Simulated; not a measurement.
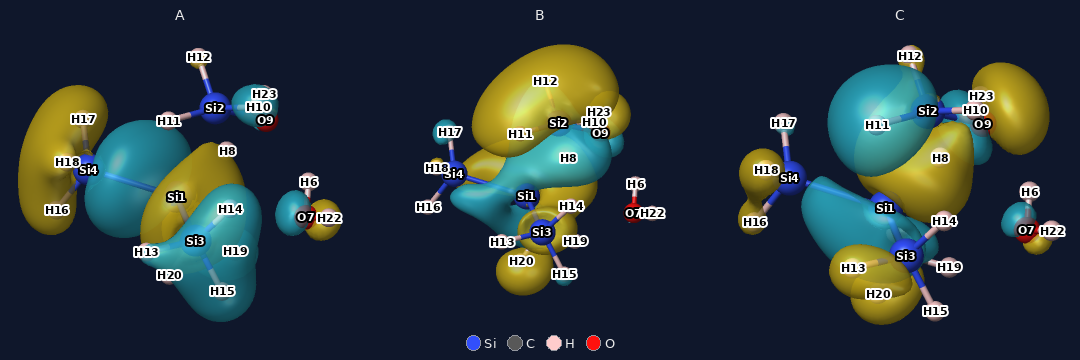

Figure 1: CH$_{9}$Si$_{3}$···H$_{4}$OSi···H$_{2}$O···H. Three frontier orbitals at ±0.06 Å⁻³ᐟ² (yellow and cyan are the two phases), in no order.

A transition-state structure; geometry: PBE0-D4/def2-TZVP.

Method: RKS PBE0-D4/def2-TZVPP.

```xyz
23

Si   -0.4281   -0.1601   -0.5575
Si   -0.2559    0.1441    2.0044
Si    1.1700   -1.8726   -0.6204
Si   -2.6042   -1.0242   -0.5806
C    -0.1496    1.0497   -1.9849
H     2.1829    1.5974    0.6595
O     2.6421    1.0665   -0.0047
H    -0.0649    1.1930    0.5945
O     0.4157    1.9189    1.5365
H     1.0030   -0.1660    2.7215
H    -0.7926   -1.2519    1.7499
H    -1.3668    0.7257    2.8042
H     0.5247   -3.1821   -0.9198
H     1.8830   -2.0055    0.6775
H     2.1586   -1.5872   -1.6944
H    -3.1091   -1.0661   -1.9835
H    -3.5352   -0.1710    0.2104
H    -2.6443   -2.4031   -0.0273
H     0.8672    1.4443   -1.9353
H    -0.2772    0.5347   -2.9403
H    -0.8580    1.8808   -1.9521
H     3.4031    0.6909    0.4420
H    -0.1645    2.6440    1.8002
```

> Order the three orbitals by energy and name them.

A is the HOMO−1 (−7.68 eV). It lies mainly on Si1 (about 30 %), Si4 (about 25 %) and Si3 (about 20 %). C is the HOMO (−7.04 eV). Its weight (Hirshfeld) is mainly on O9 (about 25 %), Si1 (about 20 %), Si2 (about 15 %), H11 (about 10 %) and H8 (about 10 %). B is the LUMO (−0.58 eV). Its weight (Hirshfeld) is mainly on Si2 (about 30 %), Si1 (about 15 %), H8 (about 10 %), H11 (about 10 %) and C5 (about 5 %).

> What is the HOMO–LUMO gap?

6.46 eV between the orbital energies.

Run time: the PBE0-D4/def2-TZVPP run behind this (23 atoms in its input) took 8 s (wall time) on one NVIDIA H100 GPU, with 4 threads of AMD EPYC 7R13. Command: `dft run in.yaml --threads 4 --pin off --events-out ev --progress --plain --max-ram 66560MiB --backend cuda --devices 0, --max-vram 37GiB`. The host and GPU were shared, so the time is rough. The program was a development build.
